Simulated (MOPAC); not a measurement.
# C2H3BS (SMILES C=C1BS1), step by step, part 3 of 3

MOPAC 23.2.5. Earlier steps stand in the parts before.

### Step 7. The triplet: a geometry optimisation at PM7 (run 6)

File input.mop:

```
PM7 OPEN(2,2) TRIPLET EF CHARGE=0 CYCLES=200 GNORM=0.5 THREADS=1 AUX(PRECISION=6)
C2H3BS optimise

C     -0.639000 +1     1.047127 +1    -0.351917 +1
C     -0.081454 +1    -0.122054 +1    -0.077376 +1
B      0.927578 +1    -0.999501 +1     0.661535 +1
S     -0.162749 +1    -1.846038 +1    -0.498689 +1
H     -1.441963 +1     1.185701 +1    -1.062986 +1
H     -0.326480 +1     1.969937 +1     0.121952 +1
H      1.795742 +1    -0.982182 +1     1.438268 +1
```

Started as:

```
$ mopac input.mop
```

input.out:

```text
MOPAC v23.2.5
PM7 CALCULATION RESULTS

 *  PM7        - The PM7 Hamiltonian to be used
 *  TRIPLET    - SPIN STATE DEFINED AS A TRIPLET
 *
 *
 *
 *                 CHARGE ON SYSTEM = 0
 *
 *
 *
 *  OPEN(M,N)  - THERE ARE 2 ELECTRONS IN 2 LEVELS
 *  EF         - USE EF ROUTINE FOR MINIMUM SEARCH
 *  THREADS=1  - MULTI-THREADING NOT USED
 *  CYCLES=    - DO A MAXIMUM OF 200 STEPS
 *  GNORM      - EXIT WHEN GRADIENT NORM DROPS BELOW 0.500
 *  AUX        - OUTPUT AUXILIARY INFORMATION
PM7 OPEN(2,2) TRIPLET EF CHARGE=0 CYCLES=200 GNORM=0.5 THREADS=1 AUX(PRECISION=6)
 C2H3BS optimise

   ATOM   CHEMICAL          X               Y               Z
  NUMBER   SYMBOL      (ANGSTROMS)     (ANGSTROMS)     (ANGSTROMS)

     1       C         -0.63900000  *   1.04712700  *  -0.35191700  *
     2       C         -0.08145400  *  -0.12205400  *  -0.07737600  *
     3       B          0.92757800  *  -0.99950100  *   0.66153500  *
     4       S         -0.16274900  *  -1.84603800  *  -0.49868900  *
     5       H         -1.44196300  *   1.18570100  *  -1.06298600  *
     6       H         -0.32648000  *   1.96993700  *   0.12195200  *
     7       H          1.79574200  *  -0.98218200  *   1.43826800  *

          CARTESIAN COORDINATES

    NO.       ATOM           X           Y           Z

     1         C         -0.6390      1.0471     -0.3519
     2         C         -0.0815     -0.1221     -0.0774
     3         B          0.9276     -0.9995      0.6615
     4         S         -0.1627     -1.8460     -0.4987
     5         H         -1.4420      1.1857     -1.0630
     6         H         -0.3265      1.9699      0.1220
     7         H          1.7957     -0.9822      1.4383

           Empirical Formula: C2 H3 B S  =     7 atoms

      MOLECULAR POINT GROUP   :   Cs

 TRIPLET STATE CALCULATION

      THERE ARE    9 DOUBLY FILLED LEVELS

      RHF CALCULATION, NO. OF DOUBLY OCCUPIED LEVELS = 9

                       NO. OF SINGLY OCCUPIED LEVELS =    2

          Geometry optimization using EF

          DIAGONAL MATRIX USED AS START HESSIAN

 CYCLE:     1 TIME:   0.023 TIME LEFT:  2.00D  GRAD.:   117.283 HEAT:  84.75787
 CYCLE:     2 TIME:   0.062 TIME LEFT:  2.00D  GRAD.:    42.299 HEAT:  82.76127
 CYCLE:     3 TIME:   0.020 TIME LEFT:  2.00D  GRAD.:    22.786 HEAT:  81.86097
 CYCLE:     4 TIME:   0.023 TIME LEFT:  2.00D  GRAD.:    22.029 HEAT:  81.62582
 CYCLE:     5 TIME:   0.023 TIME LEFT:  2.00D  GRAD.:    23.899 HEAT:  81.58223
 CYCLE:     6 TIME:   0.020 TIME LEFT:  2.00D  GRAD.:     7.125 HEAT:  81.30629
 CYCLE:     7 TIME:   0.020 TIME LEFT:  2.00D  GRAD.:     4.504 HEAT:  81.26085
 CYCLE:     8 TIME:   0.020 TIME LEFT:  2.00D  GRAD.:     7.072 HEAT:  81.24284
 CYCLE:     9 TIME:   0.020 TIME LEFT:  2.00D  GRAD.:     2.864 HEAT:  81.22031
 CYCLE:    10 TIME:   0.020 TIME LEFT:  2.00D  GRAD.:     1.377 HEAT:  81.21453
 CYCLE:    11 TIME:   0.020 TIME LEFT:  2.00D  GRAD.:     0.669 HEAT:  81.21025
 CYCLE:    12 TIME:   0.027 TIME LEFT:  2.00D  GRAD.:     0.397 HEAT:  81.20842

     GRADIENT =  0.39718 IS LESS THAN CUTOFF =  0.50000

 -------------------------------------------------------------------------------
 PM7 OPEN(2,2) TRIPLET EF CHARGE=0 CYCLES=200 GNORM=0.5 THREADS=1 AUX(PRECISION=6)
 C2H3BS optimise

     GEOMETRY OPTIMISED USING EIGENVECTOR FOLLOWING (EF).
     SCF FIELD WAS ACHIEVED

                              PM7 CALCULATION

          FINAL HEAT OF FORMATION =         81.20863 KCAL/MOL =     339.77691 KJ/MOL

          COSMO AREA              =        108.92 SQUARE ANGSTROMS
          COSMO VOLUME            =         94.82 CUBIC ANGSTROMS

          GRADIENT NORM           =          0.39718          =       0.15012 PER ATOM
          NO. OF FILLED LEVELS    =          9
          AND NO. OF OPEN LEVELS  =          2
          MOLECULAR WEIGHT        =         69.9157         POINT GROUP:  Cs

          MOLECULAR DIMENSIONS (Angstroms)

            Atom       Atom       Distance
            H     7    H     5     4.59965
            H     6    S     4     3.55246
            S     4    B     3     0.00281

          SCF CALCULATIONS        =         15

          WALL-CLOCK TIME         =      0.312 SECONDS
          COMPUTATION TIME        =      0.296 SECONDS

   ATOM   CHEMICAL          X               Y               Z
  NUMBER   SYMBOL      (ANGSTROMS)     (ANGSTROMS)     (ANGSTROMS)

     1       C         -0.63458518  *   1.01931114  *  -0.35324541  *
     2       C         -0.04066830  *  -0.17072572  *  -0.05168460  *
     3       B          0.94382789  *  -0.95805753  *   0.68335926  *
     4       S         -0.20359028  *  -1.81869541  *  -0.53103450  *
     5       H         -1.44080769  *   1.12648921  *  -1.06197828  *
     6       H         -0.31764325  *   1.94265252  *   0.11525779  *
     7       H          1.80683823  *  -0.92157968  *   1.47080435  *

                             CARTESIAN COORDINATES

   1    C       -0.634585185     1.019311137    -0.353245412
   2    C       -0.040668299    -0.170725719    -0.051684605
   3    B        0.943827893    -0.958057526     0.683359261
   4    S       -0.203590283    -1.818695406    -0.531034505
   5    H       -1.440807685     1.126489210    -1.061978284
   6    H       -0.317643252     1.942652517     0.115257790
   7    H        1.806838235    -0.921579680     1.470804350

           Empirical Formula: C2 H3 B S  =     7 atoms

      MOLECULAR POINT GROUP   :   Cs

                  EIGENVALUES
 -29.01893 -25.20682 -18.68006 -16.09512 -15.01476 -12.81464 -12.50925 -11.41346
 -10.30418  -6.66104  -4.61905  -0.95315  -0.49799  -0.30566   0.07619   0.11229
   0.55960   0.82686   1.55151   3.36101   4.52136   5.12089   5.34858   6.99923

              NET ATOMIC CHARGES AND DIPOLE CONTRIBUTIONS

  ATOM NO.   TYPE          CHARGE      No. of ELECS.   s-Pop       p-Pop       d-Pop
    1          C          -0.149923        4.1499     1.11780     3.03213
    2          C          -0.172576        4.1726     1.12303     3.04955
    3          B          -0.259197        3.2592     0.59148     2.66771
    4          S           0.209687        5.7903     1.91411     3.74136     0.13484
    5          H           0.150598        0.8494     0.84940
    6          H           0.166179        0.8338     0.83382
    7          H           0.055234        0.9448     0.94477
 DIPOLE           X         Y         Z       TOTAL
 POINT-CHG.    -1.706     0.889    -1.374     2.364
 HYBRID        -0.529    -0.112    -0.499     0.736
 SUM           -2.235     0.777    -1.874     3.018

          ATOMIC ORBITAL ELECTRON POPULATIONS

     Atom    s        px        py        pz      x^2-y^2     xz        z^2       yz        xy
    1  C   1.11780   0.99443   1.05071   0.98699
    2  C   1.12303   1.06767   0.94048   1.04140
    3  B   0.59148   0.98079   0.74231   0.94462
    4  S   1.91411   1.36953   1.06153   1.31030   0.03884   0.00985   0.04213   0.02014   0.02388
    5  H   0.84940
    6  H   0.83382
    7  H   0.94477

 *                    *
 * JOB ENDED NORMALLY *
 *                    *

 TOTAL JOB TIME:             0.32 SECONDS

 == MOPAC DONE ==
```

It took 0.34 s on 1 thread of Intel Xeon Platinum 8259CL at 2.50GHz (Skylake/Cascade Lake), shared host.

Step by step:

```csv
step,energy from the first frame kept (eV),largest force (eV/Å)
0,0.0000,4.3210
1,-0.0866,1.4022
2,-0.1256,0.4987
3,-0.1358,0.6580
4,-0.1377,0.7183
5,-0.1497,0.1661
6,-0.1516,0.1326
7,-0.1524,0.2313
8,-0.1534,0.0592
9,-0.1537,0.0304
10,-0.1538,0.0169
11,-0.1539,0.0083
```

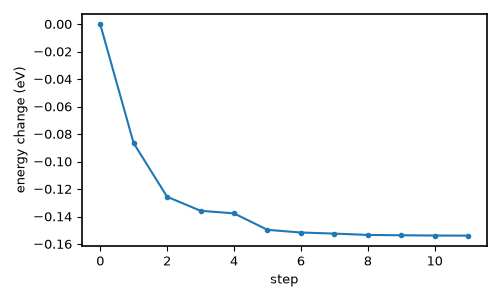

Energy along the run.

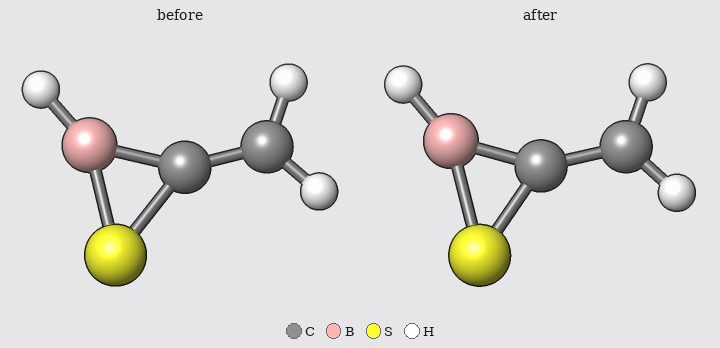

Before and after, at one scale.

After the run. Bond lengths: C1–C2 1.364 Å, C2–B3 1.459 Å, C2–S4 1.724 Å, B3–S4 1.879 Å, C1–H5 1.079 Å, C1–H6 1.083 Å, B3–H7 1.169 Å. Angles: C1–C2–B3 151.2°, C1–C2–S4 137.0°, B3–C2–S4 71.8°, C2–B3–S4 60.6°, C2–S4–B3 47.5°, C2–C1–H5 123.9°, C2–C1–H6 121.4°, C2–B3–H7 145.1°, S4–B3–H7 154.2°, H5–C1–H6 114.7°.

### Step 8. Outcome

This closing draws on all 3 parts.

| quantity | value |
| --- | --- |
| run 1, PM7: dipole moment | 0.84 D |
| run 1, PM7: HOMO energy | -9.15 eV |
| run 1, PM7: LUMO energy | -1.52 eV |
| run 1, PM7: HOMO–LUMO gap | 7.62 eV |
| run 1, PM7: heat of formation | 42.9 kcal/mol |
| run 3, PM7: total energy | -19.03934 Eh |
| run 3, PM7: dispersion energy | -0.96 kJ/mol |
| run 4, INDO/S(6 orbitals): dipole moment | 3.06 D |
| run 4, INDO/S(6 orbitals): HOMO energy | -9.06 eV |
| run 4, INDO/S(6 orbitals): LUMO energy | -0.47 eV |
| run 4, INDO/S(6 orbitals): HOMO–LUMO gap | 8.59 eV |
| run 4, INDO/S(6 orbitals): lowest excitation energy within this active space | 4.57 eV |
| triplet, run 5: total energy | -18.97267 Eh |
| triplet, run 5: dipole moment | 3.27 D |
| triplet, run 5: dispersion energy | -0.96 kJ/mol |
| triplet, run 5: heat of formation | 84.8 kcal/mol |
| triplet, run 6: dipole moment | 3.02 D |
| triplet, run 6: heat of formation | 81.2 kcal/mol |
| run 2, PM7 | no result (a known fault or a wrong state: its values are left out) |
| vertical energy of the triplet above the singlet | 1.814 eV |
| adiabatic energy of the triplet above the singlet (no zero-point term) | 1.660 eV |

In words: At this shape the triplet lies 1.81 eV (42 kcal/mol) above the singlet. The adiabatic energy of the triplet above the singlet (no zero-point term) is 1.66 eV (160 kJ/mol). The optimisation (run 1, PM7) took 19 steps and changed the energy by -0.373 eV. The brightest of the 4 transitions from the ground state lies at 4.64 eV (267 nm, f = 0.203); the lowest, at 4.57 eV, has f = 0.002. The optimisation (triplet, run 6) took 11 steps and changed the energy by -0.154 eV. 1 of the 6 runs ended normally but are set aside, since settings or state are in doubt.
